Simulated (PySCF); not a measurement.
C$_{2}$H$_{3}$O (charge +1): NMR shielding calculation

System: C$_{2}$H$_{3}$O (acetyl cation), charge +1.
Method: GIAO PBE0/aug-pcSseg-1 NMR shielding, non-relativistic, gas phase (PySCF 2.14.0).

Some settings of this run were made unusual or wrong on purpose. The geometry comes from this level: GFN2-xTB, altered. Figures and captions count atoms from 1; the log counts them from 0 in places.

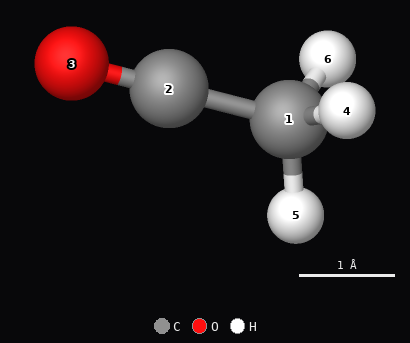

Fig. 1: The structure (ball-and-stick view, seen at a tilt; atoms are numbered from 1 in the order of the input).

### Input
```
{"job": {"kind": "nmr", "xc": "PBE0", "basis": "aug-pcSseg-1", "pop": false, "scf": {"max_cycle": 70}}, "charge": 1, "multiplicity": 1}
C     -0.434865    -0.004714     0.004211
C      0.898747     0.010764    -0.019421
O      1.978646     0.023291    -0.038518
H     -0.819951    -0.625242    -0.774130
H     -0.792410    -0.380975     0.936800
H     -0.827138     0.978808    -0.129868
```

The first line tells a small driver script what to run in PySCF; the rest is the geometry in Å.

Machine: 1 CPU thread, shared host.

Launched with:
```bash
OMP_NUM_THREADS=1 python <driver script> task.json out
```

### Log
```
final grid: 49744 points
cycle   1  E = -152.6466532695  dE =  1.011e+00  |g| = 6.193e-01  |ddm| = 3.156e+00
cycle   2  E = -152.3830246701  dE =  2.636e-01  |g| = 1.382e+00  |ddm| = 1.322e+00
cycle   3  E = -152.7241514037  dE = -3.411e-01  |g| = 1.020e-01  |ddm| = 8.025e-01
cycle   4  E = -152.7263504633  dE = -2.199e-03  |g| = 3.313e-02  |ddm| = 1.350e-01
cycle   5  E = -152.7265907893  dE = -2.403e-04  |g| = 2.805e-03  |ddm| = 3.852e-02
cycle   6  E = -152.7265920633  dE = -1.274e-06  |g| = 8.680e-04  |ddm| = 2.051e-03
cycle   7  E = -152.7265922302  dE = -1.670e-07  |g| = 1.691e-04  |ddm| = 9.072e-04
cycle   8  E = -152.7265922368  dE = -6.540e-09  |g| = 1.123e-05  |ddm| = 2.549e-04
cycle   9  E = -152.7265922368  dE = -3.413e-11  |g| = 2.230e-06  |ddm| = 2.562e-05
converged SCF energy = -152.7265922368

GIAO shielding tensors (ppm)
atom      isotropic    diamagn.    paramagn.     s11        s22        s33       span
  0 C      201.973     277.525     -75.552    191.902    191.904    222.113     30.211
  1 C       35.669     266.893    -231.224    -87.202    -87.201    281.409    368.612
  2 O        6.348     392.856    -386.509   -173.533   -173.523    366.098    539.631
  3 H       28.742      24.906       3.836     23.749     25.339     37.138     13.389
  4 H       28.743      24.932       3.811     23.750     25.339     37.139     13.389
  5 H       28.742      24.913       3.829     23.749     25.339     37.138     13.389
```

### What the run reported

| quantity | value |
| --- | --- |
| outcome | converged |
| total energy | −152.726592 hartree |
| HOMO | −19.36 eV |
| LUMO | −7.92 eV |
| isotropic shielding, C | 35.7 to 202.0 ppm |
| isotropic shielding, O | 6.3 ppm |
| isotropic shielding, H | 28.7 ppm |
| wall time | 2.2 s |
| peak memory | 0.45 GiB |

Some settings of this run were drawn to be unusual or wrong. It converged; results that depend on the unusual settings are not reference values.

Hardware used: one thread of Arm Neoverse V2. The machine was shared with other jobs.
